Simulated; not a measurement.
Consider Pt(111).

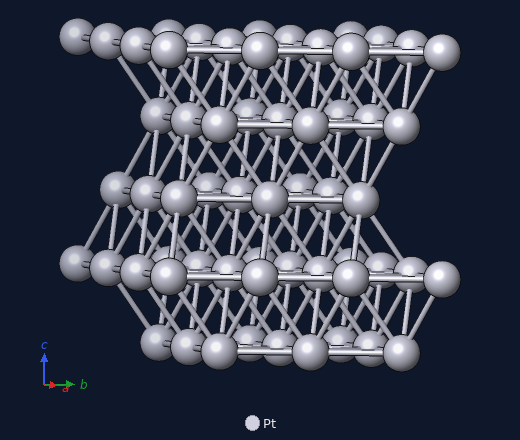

The structure (platinum light grey). 3×3×1 cells are drawn. Some periodic images of atoms are drawn too.

The cell holds 5 atoms: 5 Pt. Cell: a = 2.772 Å, b = 2.772 Å, c = 27.053 Å, α = 90.0°, β = 90.0°, γ = 60.0°. Vacuum lies along c.

```
Pt
1.0
     2.77186    0.00000    0.00000
     1.38593    2.40050    0.00000
     0.00000    0.00000   27.05285
Pt
5
Cartesian
  2.7719 1.6003 9.0000
  0.0000 0.0000 11.2632
  1.3859 0.8002 13.5264
  2.7719 1.6003 15.7896
  0.0000 0.0000 18.0529
```

Level of theory: plane-wave DFT, PBE, built-in PAW. Settings: cutoff 420 eV, 24×24×1 k-mesh, Fermi-Dirac occupations, smearing width 0.1 eV, metal Pt, face 111, 5 layers. The atoms are held at bulk positions with the tabulated experimental lattice constant.

Running mean over 2.263 Å of the planar mean; the ramp of the sawtooth is left out.

Q: Predict the electron's electrostatic potential energy less the Fermi level against z.

In the vacuum the potential turns flat, and its height over the Fermi level, 5.66 eV, is the work function of the face beside that plateau.

The electron's electrostatic potential energy less the Fermi level by z:

| z (Å) | electron's electrostatic potential energy less the Fermi level (eV) |
| --- | --- |
| 4 | 5.66 |
| 6 | 5.60 |
| 8 | -4.99 |
| 10 | -12.1 |
| 12 | -12.3 |
| 14 | -12.3 |
| 16 | -12.2 |
| 18 | -11.7 |
| 20 | 4.41 |
| 22 | 5.66 |

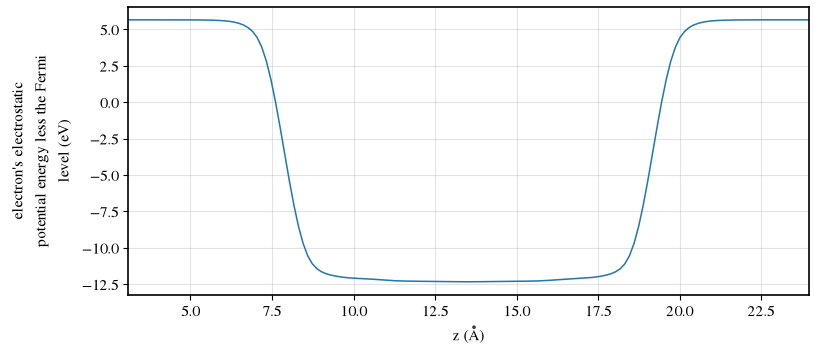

Electron's electrostatic potential energy less the Fermi level against z.

Wall times in the study that this comes from, which may hold more runs than are used here (PBE, Pt, 5 atoms, k-mesh 24×24×1, cutoff 420 eV), all on 4 threads of Arm Neoverse N1, shared host:

| run | runs | wall time |
| --- | --- | --- |
| SCF | 8 | 38 to 51 s each |
| SCF (altered settings) | 2 | 44 to 57 s each |

[Logs are printed without paths, hosts, clocks, repeated set-up lines and the standing remarks that a program may print on its own settings, such as how far it seeks lower states.]

[Hosts, paths, dates, database ids (printed as entryN), source tags and the programs' standing remarks are cut or masked in the printed files.]

[Maps of the electrostatic potential energy from the program leave out the sawtooth potential of an applied field or a dipole correction, so their vacuum need not be flat; planar profiles and work functions include it.]
